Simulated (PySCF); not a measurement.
# C3H14OSi3: what the fields show

```yaml
atoms:
  - { symbol: C, position_ang: [-0.8540, -1.9415, -0.1050] }
  - { symbol: C, position_ang: [-0.9792, -0.4800, 0.3230] }
  - { symbol: C, position_ang: [-2.3913, 0.0602, 0.0975] }
  - { symbol: Si, position_ang: [0.2881, 0.6024, -0.5727] }
  - { symbol: Si, position_ang: [0.2337, 2.8226, 0.1913] }
  - { symbol: O, position_ang: [1.8359, 0.0410, -0.3216] }
  - { symbol: Si, position_ang: [2.9084, -0.9628, 0.4309] }
  - { symbol: H, position_ang: [-1.0600, -2.0615, -1.1817] }
  - { symbol: H, position_ang: [-1.5734, -2.5766, 0.4391] }
  - { symbol: H, position_ang: [0.1504, -2.3509, 0.0848] }
  - { symbol: H, position_ang: [-0.7419, -0.4061, 1.4010] }
  - { symbol: H, position_ang: [-2.6508, 0.0733, -0.9744] }
  - { symbol: H, position_ang: [-3.1409, -0.5704, 0.6039] }
  - { symbol: H, position_ang: [-2.5135, 1.0861, 0.4798] }
  - { symbol: H, position_ang: [0.0060, 0.5432, -2.0437] }
  - { symbol: H, position_ang: [-1.0973, 3.4613, -0.0604] }
  - { symbol: H, position_ang: [0.4897, 2.8450, 1.6672] }
  - { symbol: H, position_ang: [1.2860, 3.6452, -0.4820] }
  - { symbol: H, position_ang: [2.5284, -1.1558, 1.8649] }
  - { symbol: H, position_ang: [4.2685, -0.3567, 0.3617] }
  - { symbol: H, position_ang: [2.9328, -2.2989, -0.2387] }
```

Geometry: PBE0-D3(BJ)/def2-SVP.

These are results of B3LYP/def2-SVPD, SCF density, gas phase in PySCF, not measurements.

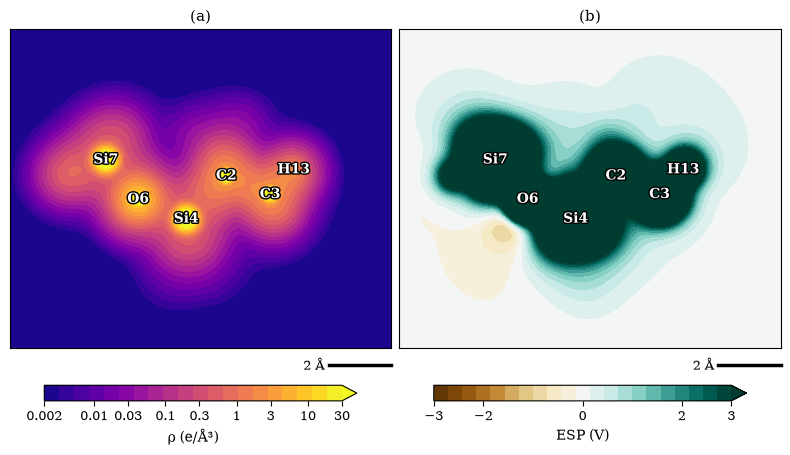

Figure 1. (a) electron density; (b) molecular electrostatic potential on the plane of atoms C2, Si4 and O6.

> Interpret the plot.

- The plane passes through C, Si, O and H nuclei.
- C–C (1.53 Å): ρ is about 1.6 e/Å³ halfway.
- Si–O (1.65 Å): the density is about 1.1 e/Å³ at the midpoint.
- C–Si (1.89 Å): ρ is about 0.97 e/Å³ halfway.
- C–H (1.10 Å): ρ is about 1.9 e/Å³ halfway.
- In this plane, outside the dense part of the molecule, the potential is most negative (−0.9 V) near O6.

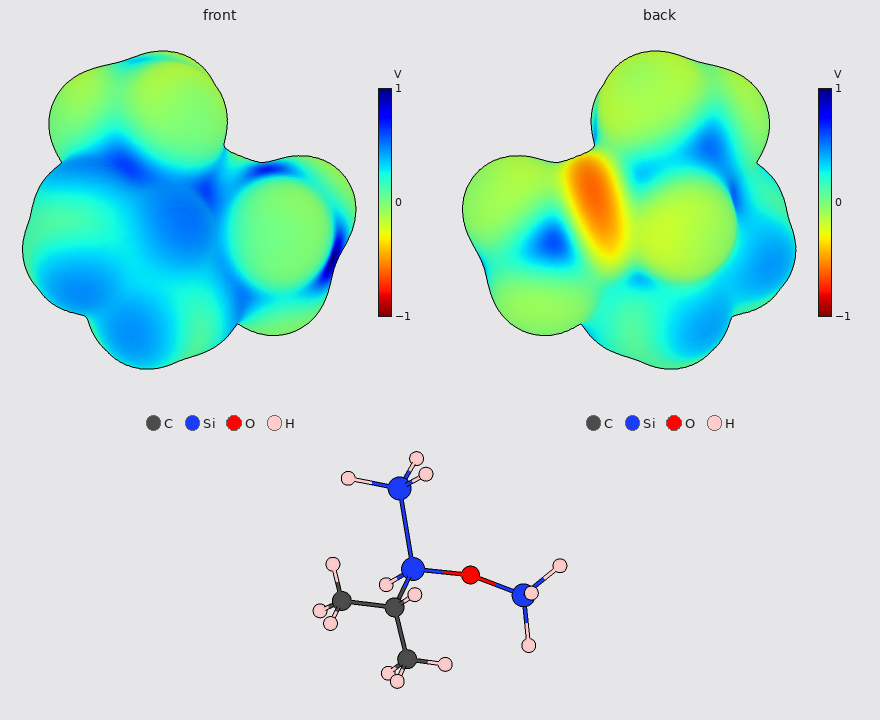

Figure 2. The electrostatic potential painted on the density surface at 0.001 e/bohr³, seen from the front and from behind; red is negative and blue positive. The bare structure is drawn below in the same view.

> Where is the surface potential most negative and most positive?

The most negative region (about −0.6 V) lies over O6, the most positive (about +0.8 V) over Si7.

> How polar is the molecule by this calculation?

Its dipole moment is 1.24 D.

Timing: the TDDFT B3LYP/def2-SVPD run behind this (21 atoms in its input) needed 4 min of wall time on one thread of Arm Neoverse V2, with a peak memory of 1.1 GiB. The host was shared, so the time is rough.
